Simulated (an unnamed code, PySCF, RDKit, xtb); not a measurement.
# BSiPH2F2: a search for the lowest isomer, part 3 of 3

Given the formula BSiPH2F2 and nothing else, which arrangement of the atoms is the most stable in the gas at 298.15 K, and what are its properties?

xtb, the unnamed code and PySCF; isolated molecules. The steps go on from the part before.

**15. Frequencies after a tight-binding relaxation (GFN2-xTB)**

start.xyz

```xyz
7
c164a
B     -1.512600    -0.025739    -1.345577
F     -1.360106     2.440094     1.377470
F      0.296799     0.796719     0.281406
P     -2.848005     0.223219    -0.296048
Si    -1.163344     0.883235     1.000562
H     -0.652513    -0.235900    -2.142710
H     -1.080933     0.119488     2.264436
```

Launch:

```
$ xtb start.xyz --gfn 2 --ohess tight
```

Log (excerpt; [...] marks lines left out):

```text
[...]
         ::                     SUMMARY                     ::
         :::::::::::::::::::::::::::::::::::::::::::::::::::::
         :: total energy             -16.043270245749 Eh    ::
         :: gradient norm              0.000318044175 Eh/a0 ::
         :: HOMO-LUMO gap              2.641451698052 eV    ::
         ::.................................................::
         :: SCC energy               -16.137554669578 Eh    ::
         :: -> isotropic ES            0.054608896798 Eh    ::
         :: -> anisotropic ES          0.001041141050 Eh    ::
         :: -> anisotropic XC         -0.001586598095 Eh    ::
         :: -> dispersion             -0.004811679217 Eh    ::
         :: repulsion energy           0.094284423829 Eh    ::
         :: add. restraining           0.000000000000 Eh    ::
         :: total charge              -0.000000000000 e     ::
         :::::::::::::::::::::::::::::::::::::::::::::::::::::
[...]
          | TOTAL ENERGY              -16.043270245731 Eh   |
          | TOTAL ENTHALPY            -16.009420436977 Eh   |
          | TOTAL FREE ENERGY         -16.047454611162 Eh   |
          | GRADIENT NORM               0.000317913159 Eh/α |
[...]
```

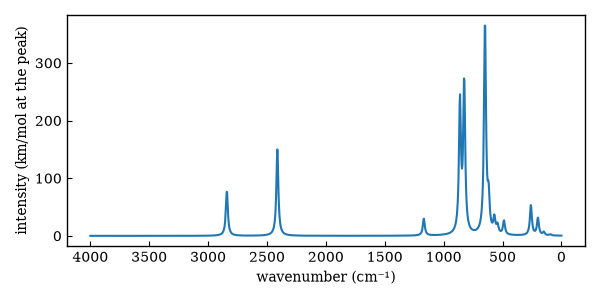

Harmonic infrared spectrum, unscaled, lines broadened by 10 cm⁻¹.

**16. Electronic excitations (TD-B3LYP/def2-SVPD)**

An in-house driver calls PySCF's response routines at TD-B3LYP/def2-SVPD; it has no typed input.

Log:

```text
coarse grid: 7752 points
cycle   1  E = -856.1683106029  dE =  3.820e-01  |g| = 6.960e-01  |ddm| = 3.485e+00
cycle   2  E = -856.0121465896  dE =  1.562e-01  |g| = 1.214e+00  |ddm| = 1.639e+00
cycle   3  E = -856.2549536910  dE = -2.428e-01  |g| = 6.281e-02  |ddm| = 9.272e-01
cycle   4  E = -856.2557728890  dE = -8.192e-04  |g| = 3.187e-02  |ddm| = 1.599e-01
cycle   5  E = -856.2560645965  dE = -2.917e-04  |g| = 1.396e-02  |ddm| = 6.574e-02
cycle   6  E = -856.2561348223  dE = -7.023e-05  |g| = 3.855e-03  |ddm| = 2.213e-02
cycle   7  E = -856.2561404531  dE = -5.631e-06  |g| = 8.381e-04  |ddm| = 5.912e-03
final grid: 69016 points
cycle   8  E = -856.3548769680  dE = -9.787e-06  |g| = 2.107e-03  |ddm| = 2.280e-02
cycle   9  E = -856.3548753212  dE =  1.647e-06  |g| = 3.466e-03  |ddm| = 5.638e-03
cycle  10  E = -856.3548779302  dE = -2.609e-06  |g| = 3.160e-04  |ddm| = 3.616e-03
cycle  11  E = -856.3548779579  dE = -2.778e-08  |g| = 1.636e-04  |ddm| = 6.040e-04
cycle  12  E = -856.3548779670  dE = -9.089e-09  |g| = 4.247e-05  |ddm| = 2.366e-04
cycle  13  E = -856.3548779676  dE = -5.627e-10  |g| = 1.178e-05  |ddm| = 7.259e-05
converged SCF energy = -856.3548779676

Static polarisability (au): isotropic 64.489, principal 52.487 66.952 74.029

Singlet excitations
state   eV       nm        f      main configurations
  1   3.5493    349.3   0.00016   H->L 0.99
  2   4.9287    251.6   0.01469   H->L+1 0.56, H-1->L 0.42
  3   5.7755    214.7   0.01111   H-2->L 0.89
  4   6.0218    205.9   0.01827   H->L+2 0.56, H-1->L+1 0.37
  5   6.0543    204.8   0.01550   H-1->L+1 0.56, H->L+2 0.36
  6   6.4546    192.1   0.23258   H-1->L 0.47, H->L+1 0.32
  7   6.5771    188.5   0.00344   H-2->L+1 0.90
  8   6.9598    178.1   0.04187   H->L+3 0.84, H-1->L+2 0.08

Triplet excitations (Tamm-Dancoff, eV): 3.1842 3.5307 4.6771
```

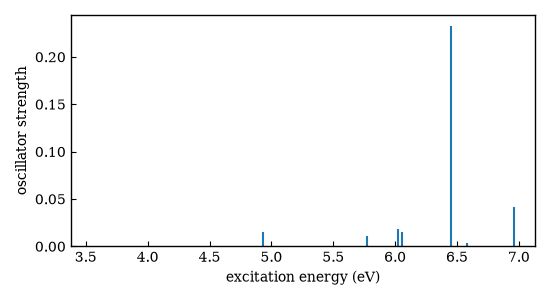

Vertical excitations as sticks.

The roots found:

```csv
excited state,energy (eV),strength
1,3.549,0.0002
2,4.929,0.0147
3,5.776,0.0111
4,6.022,0.0183
5,6.054,0.0155
6,6.455,0.2326
7,6.577,0.0034
8,6.960,0.0419
```

**17. NMR shieldings (GIAO PBE0/pcSseg-1)**

An in-house driver calls PySCF's response routines at GIAO PBE0/pcSseg-1; it has no typed input.

Log:

```text
coarse grid: 7752 points
cycle   1  E = -856.0253872193  dE =  4.065e-01  |g| = 7.166e-01  |ddm| = 2.651e+00
cycle   2  E = -855.9167717439  dE =  1.086e-01  |g| = 1.131e+00  |ddm| = 1.266e+00
cycle   3  E = -856.1109366276  dE = -1.942e-01  |g| = 4.801e-02  |ddm| = 7.741e-01
cycle   4  E = -856.1113808304  dE = -4.442e-04  |g| = 2.430e-02  |ddm| = 8.172e-02
cycle   5  E = -856.1115273840  dE = -1.466e-04  |g| = 7.929e-03  |ddm| = 4.100e-02
cycle   6  E = -856.1115428111  dE = -1.543e-05  |g| = 3.948e-03  |ddm| = 1.591e-02
cycle   7  E = -856.1115487475  dE = -5.936e-06  |g| = 7.628e-04  |ddm| = 5.292e-03
final grid: 69016 points
cycle   8  E = -856.1489178492  dE = -1.603e-05  |g| = 4.579e-03  |ddm| = 1.897e-02
cycle   9  E = -856.1488991183  dE =  1.873e-05  |g| = 8.605e-03  |ddm| = 1.510e-02
cycle  10  E = -856.1489245182  dE = -2.540e-05  |g| = 3.727e-04  |ddm| = 1.094e-02
cycle  11  E = -856.1489245563  dE = -3.809e-08  |g| = 1.038e-04  |ddm| = 5.256e-04
cycle  12  E = -856.1489245575  dE = -1.234e-09  |g| = 5.742e-05  |ddm| = 9.463e-05
cycle  13  E = -856.1489245581  dE = -5.239e-10  |g| = 5.450e-06  |ddm| = 4.335e-05
converged SCF energy = -856.1489245581

GIAO shielding tensors (ppm)
atom      isotropic    diamagn.    paramagn.     s11        s22        s33       span
  0 B        9.441     205.606    -196.165    -81.937    -50.013    160.272    242.208
  1 F      280.138     466.703    -186.565    195.877    309.377    335.159    139.282
  2 F      302.984     475.233    -172.249    211.910    319.914    377.128    165.218
  3 P      454.249     968.776    -514.528    130.170    421.911    810.665    680.495
  4 Si     334.714     876.247    -541.533    277.752    319.963    406.425    128.673
  5 H       26.917      30.034      -3.116     23.133     24.989     32.630      9.496
  6 H       25.310      27.817      -2.508     21.540     22.807     31.582     10.042
```

Isotropic shieldings, averaged over atoms that the bond graph makes equivalent (absolute, not shifts):

| atoms | shielding (ppm) |
| --- | --- |
| B1 | 9.4 |
| F2, F3 | 291.6 |
| P4 | 454.2 |
| Si5 | 334.7 |
| H6 | 26.92 |
| H7 | 25.31 |

**18. The cation at the same geometry (PBE0/def2-TZVPD)**

input.yaml

```yaml
crystal:
  periodic: [false, false, false]
  atoms:
    - {symbol: B, position_ang: [-1.512600, -0.025739, -1.345577]}
    - {symbol: F, position_ang: [-1.360106, 2.440094, 1.377470]}
    - {symbol: F, position_ang: [0.296799, 0.796719, 0.281406]}
    - {symbol: P, position_ang: [-2.848005, 0.223219, -0.296048]}
    - {symbol: Si, position_ang: [-1.163344, 0.883235, 1.000562]}
    - {symbol: H, position_ang: [-0.652513, -0.235900, -2.142710]}
    - {symbol: H, position_ang: [-1.080933, 0.119488, 2.264436]}
basis:
  gaussian: {orbitals: def2-TZVPD}
total_charge: 1
magnetization: {spin_polarized: true, initial_magnetization: 1}
hamiltonian: {xc: {name: PBE0}}
```

Launch:

```
$ dft run input.yaml --threads 1 --pin off --max-ram 2610MiB --events-out events.jsonl --progress --plain --runs-dir runs
```

Log (excerpt; [...] marks lines left out):

```text
Warning: RAYON_NUM_THREADS=1 ignored (pool sized by the plan → 1); use --threads N
[... 2 set-up lines as earlier in the session ...]
[...]
1249 factors; their error is unknown
[...]
mean field -23292.02105695 eV, -855.9659859439 hartree, gradient 4.5e-5 eV, S^2 0.754538; 2 other end points of the search recorded, 0 dependent functions left out
reference -23292.02109813 eV, -855.9659874574 hartree; 27, 26 occupied and 194, 195 virtual orbitals, 1249 factors
Total energy: -23292.02109813 eV, -855.9659874574 hartree
```

Run time: 20 s. Hardware: 1 thread of AMD EPYC 7R43 (Zen 3), shared host; peak memory 0.68 GiB.

Difference from the parent: 9.80 eV.

**19. The anion at the same geometry (PBE0/def2-TZVPD)**

input.yaml: that of step 18 with these lines changed.

```diff
@@ -11,5 +11,11 @@
 basis:
-  gaussian: {orbitals: def2-TZVPD}
-total_charge: 1
-magnetization: {spin_polarized: true, initial_magnetization: 1}
-hamiltonian: {xc: {name: PBE0}}
+  gaussian:
+    orbitals: def2-TZVPD
+total_charge: -1
+magnetization:
+  spin_polarized: true
+  initial_magnetization: 1
+hamiltonian:
+  xc: pbe0
+scf:
+  lower_state_search: "off"
```

Launch:

```
$ dft run input.yaml --threads 1 --pin off --max-ram 2610MiB --events-out events.jsonl --progress --plain --runs-dir runs
```

Log (excerpt; [...] marks lines left out):

```text
Warning: RAYON_NUM_THREADS=1 ignored (pool sized by the plan → 1); use --threads N
[... 2 set-up lines as earlier in the session ...]
[...]
1249 factors; their error is unknown
[...]
mean field -23302.38257736 eV, -856.3467647956 hartree, gradient 4.4e-6 eV, S^2 0.759646; 0 other end points of the search recorded, 0 dependent functions left out
reference -23302.38262465 eV, -856.3467665338 hartree; 28, 27 occupied and 193, 194 virtual orbitals, 1249 factors
Total energy: -23302.38262465 eV, -856.3467665338 hartree
Checks for a lower state left out: stability, starts, cluster_reference, orbital_swaps, neighbouring_geometries, increment
```

It took 13 s on 1 thread of AMD EPYC 7R43 (Zen 3), shared host; peak memory 0.61 GiB.

Parent less the species with the added electron: 0.57 eV.

**20. The triplet at the same geometry (PBE0/def2-TZVPD)**

input.yaml: that of step 19 with these lines changed.

```diff
@@ -13,9 +13,6 @@
     orbitals: def2-TZVPD
-total_charge: -1
 magnetization:
   spin_polarized: true
-  initial_magnetization: 1
+  initial_magnetization: 2
 hamiltonian:
-  xc: pbe0
-scf:
-  lower_state_search: "off"
+  xc: {name: PBE0}
```

Launch:

```
$ dft run input.yaml --threads 1 --pin off --max-ram 2610MiB --events-out events.jsonl --progress --plain --runs-dir runs
```

Log (excerpt; [...] marks lines left out):

```text
Warning: RAYON_NUM_THREADS=1 ignored (pool sized by the plan → 1); use --threads N
[... 2 set-up lines as earlier in the session ...]
[...]
1249 factors; their error is unknown
[...]
mean field -23298.71130019 eV, -856.2118478484 hartree, gradient 8.2e-6 eV, S^2 2.010826; 2 other end points of the search recorded, 0 dependent functions left out
reference -23298.71134451 eV, -856.2118494768 hartree; 28, 26 occupied and 193, 195 virtual orbitals, 1249 factors
Total energy: -23298.71134451 eV, -856.2118494768 hartree
```

Run time: 46 s. Hardware: 1 thread of AMD EPYC 7R43 (Zen 3), shared host; peak memory 0.98 GiB.

It lies 3.11 eV above the singlet.

**21. Stability of the closed-shell solution (PBE0/def2-SVP)**

input.xyz

```xyz
7
BF2H2PSi
B     -1.512600    -0.025739    -1.345577
F     -1.360106     2.440094     1.377470
F      0.296799     0.796719     0.281406
P     -2.848005     0.223219    -0.296048
Si    -1.163344     0.883235     1.000562
H     -0.652513    -0.235900    -2.142710
H     -1.080933     0.119488     2.264436
```

calc.py

```python
from pyscf import gto, dft

mol = gto.M(
    atom='input.xyz',
    max_memory=1860,
    verbose=3,
    charge=0,
    basis='def2-svp',
    spin=0,
)

mf = dft.RKS(mol)
mf.xc = 'pbe0'
mf = mf.density_fit(auxbasis='def2-universal-jkfit')
mf.max_cycle = 100
mf.grids.level = 3
mf.kernel()
if not mf.converged:
    mf = mf.newton().run(mf.mo_coeff, mf.mo_occ)

e_tot = mf.e_tot
print('E = %.10f Eh' % e_tot)
mo_i, mo_e, stable_i, stable_e = mf.stability(internal=True, external=True, return_status=True)
print('stable: internal', stable_i, 'external', stable_e)
```

Launch:

```
$ OMP_NUM_THREADS=1 python calc.py
```

Log:

```text
converged SCF energy = -855.815678813667
E = -855.8156788137 Eh
<class 'pyscf.df.df_jk.DFRKS'> wavefunction is stable in the internal stability analysis
<class 'pyscf.df.df_jk.DFRKS'> wavefunction is stable in the real -> complex stability analysis
<class 'pyscf.df.df_jk.DFRKS'> wavefunction is stable in the RHF/RKS -> UHF/UKS stability analysis
stable: internal True external True
```

**22. What came out**

This closing draws on all 3 parts.

| quantity | value |
| --- | --- |
| lowest structure found | B=P[SiH](F)F, singlet, C1 |
| next finalist | F/B=P/[SiH2]F, singlet, 5.1 kcal/mol higher in G |
| share at equilibrium, among the finalists | 100.0 % |
| funnel | 93 starts, 60 minima at GFN2-xTB, 20 screening runs, 4 rescued, 6 relaxed, 3 ranked |
| harmonic wavenumbers, lowest and highest (PBE0-D3(BJ)/def2-SVP) | 64 and 2799 cm⁻¹ |
| rotational constants, same geometry | 0.1633, 0.08835, 0.06434 cm⁻¹ |
| dipole moment (PBE0/def2-TZVPD) | 1.65 D |
| HOMO energy (PBE0/def2-TZVPD) | -7.68 eV |
| LUMO energy (PBE0/def2-TZVPD) | -2.34 eV |
| HOMO–LUMO gap (PBE0/def2-TZVPD) | 5.34 eV |
| lowest excitation (TD-B3LYP/def2-SVPD) | 3.55 eV (f = 0.000) |
| strongest of the states computed, same level | 6.45 eV (f = 0.233) |
| lowest triplet excitation, same level, Tamm-Dancoff | 3.18 eV |
| vertical ionisation energy | 9.80 eV |
| vertical electron affinity | 0.57 eV |
| vertical triplet less singlet | +3.11 eV |

What this shows: The search ends on `B=P[SiH](F)F`. Among the finalists first place is clear (5.1 kcal/mol); structures outside the list aren't covered. GFN2-xTB favours the singlet FB/P=[SiH]/F (c630a, not a finalist); HF/STO-3G favours the singlet [F][B]([F])[PH][SiH] ‡ (c936a, not a finalist); r2SCAN-D4/def2-SVP, PBE0-D3(BJ)/def2-SVP, HF/def2-SVP and MP2/def2-SVP favour the singlet FB(F)P=[SiH2]. 18 minima inside the window were never screened. The search is not exhaustive (a finite list of starts, one conformer a finalist), so a lower isomer can't be ruled out. Patterns outside the rules of the enumeration were met only by chance. The lowest isomer need not be the one that is made and kept in a bottle, which depends on barriers.

‡ marks the bonded skeleton alone, with all bonds drawn single: no Lewis structure was assigned that passes a check against the bond lengths.
